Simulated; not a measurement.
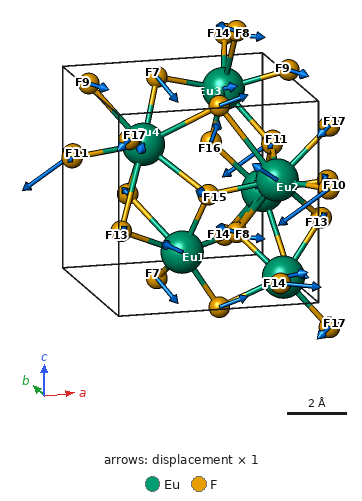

A relaxation of an amorphous cell of composition EuF2 (coarse preliminary run). The starting structure is drawn; blue arrows show the displacements (the part carried along by the change of the cell is left out), at their true length.

The picture is a ball-and-stick view of the cell of the calculation, seen slightly off an axis.

Theory: DFT PBEsol, scalar-relativistic, plane waves, PAW.

The input:
```yaml
crystal:
  lattice:
    - [7.0464614089, 0.0, 0.0]
    - [0.0, 7.0464614089, 0.0]
    - [0.0, 0.0, 7.0464614089]
  atoms:
    - { symbol: Eu, position: [0.378940102, 0.2180807748, 0.2403819191], spin: 7.38 }
    - { symbol: Eu, position: [0.8142112837, 0.0750063329, 0.6033811502], spin: 7.38 }
    - { symbol: Eu, position: [0.6765156663, 0.5465006052, 0.9528724698], spin: 7.38 }
    - { symbol: Eu, position: [0.2242896328, 0.3583258117, 0.7524886042], spin: 7.38 }
    - { symbol: Eu, position: [0.8597863079, 0.1268406285, 0.1057711526], spin: 7.38 }
    - { symbol: Eu, position: [0.8935997296, 0.6162071708, 0.4167752643], spin: 7.38 }
    - { symbol: F, position: [0.333240215, 0.5065761598, 0.0436334207] }
    - { symbol: F, position: [0.6860286366, 0.3428671803, 0.2880701946] }
    - { symbol: F, position: [0.9724642755, 0.4328495588, 0.0530221885] }
    - { symbol: F, position: [0.0074190642, 0.8428684543, 0.602242973] }
    - { symbol: F, position: [0.8717927469, 0.372057417, 0.706824154] }
    - { symbol: F, position: [0.5591752396, 0.1974165325, 0.9598823912] }
    - { symbol: F, position: [0.0577366364, 0.1591567007, 0.3799716795] }
    - { symbol: F, position: [0.7566607355, 0.8086941402, 0.1577799564] }
    - { symbol: F, position: [0.4845329451, 0.1291467591, 0.5391531561] }
    - { symbol: F, position: [0.6448432493, 0.6504358338, 0.6657046285] }
    - { symbol: F, position: [0.0726119966, 0.0645609055, 0.8570830275] }
    - { symbol: F, position: [0.1850204315, 0.4983229435, 0.4749353905] }
basis:
  ecutwfc: 420
kpoints:
  mp_grid: { grid: [1, 1, 1] }
hamiltonian:
  xc: pbesol
scf:
  occupations: { method: gaussian, width: 0.05 }
  lower_state_search: "off"
output:
  forces: true
  stress: true
  eigenvalues: true
  populations: true
magnetization:
  spin_polarized: true
relax:
  adjacent_minimum: "off"
  f_tol: 0.05
  max_steps: 45
  cell: { stress_tol: 0.3, fix: [shape] }
```

Run as
```bash
dft run input.yaml --threads 8 --pin off --max-ram 14336MiB --backend cpu --events-out ev --progress --plain --runs-dir out
```

Which element moves most?

Fluorine: up to 2.20 Å, against 1.19 Å for europium.

Describe the change and its energy.

The energy falls by 168 meV per atom in 18 accepted moves (20 points after the start). Largest force component: 1.2 eV/Å at the start, 0.034 eV/Å at the end. The pressure goes from 1.25 to 0.00 GPa. At 2 points the geometry stayed and the basis and grid were re-selected for the new cell (energy shift of 3.7 meV per atom at most each time). The atom that moves furthest relative to the cell is F10 (2.20 Å along [−2 1 −2]). Largest moves by element: F 2.20 Å, Eu 1.19 Å. The drawn cell changes as follows: a = b = c 7.046 → 7.216 Å (+2.4 %); the volume changes by +7.4 %. Among the contacts that change: Eu5–F8 2.338 → 4.210 Å, Eu5–F10 4.162 → 2.390 Å, Eu1–Eu5 3.577 → 5.280 Å, Eu2–F13 2.403 → 3.751 Å. New bonds form, among them: Eu1–F9 (3.50 → 2.51 Å), Eu2–F16 (3.25 → 2.39 Å), Eu5–F10 (4.16 → 2.39 Å). Bonds break, among them: Eu1–F12 (2.35 → 3.55 Å), Eu2–F13 (2.40 → 3.75 Å), Eu2–F8 (3.05 → 4.29 Å), Eu4–F12 (3.00 → 4.32 Å). Bond angles that change, for instance: F7–Eu1–F18 72.6° → 140.3°, F8–Eu6–F10 161.9° → 98.8°, F10–Eu6–F11 91.9° → 147.4°. The run may lie on a higher electronic state than the lowest, so the end point isn't shown to be the ground-state structure. The run took 2.1 min on 8 threads of Arm Neoverse V2, on a shared host, peak memory 0.71 GiB.

Limits of the set-up: the periodic images lie only 7.0 Å apart, so the values are limited by the cell's size; 4f states are treated without a Hubbard U.
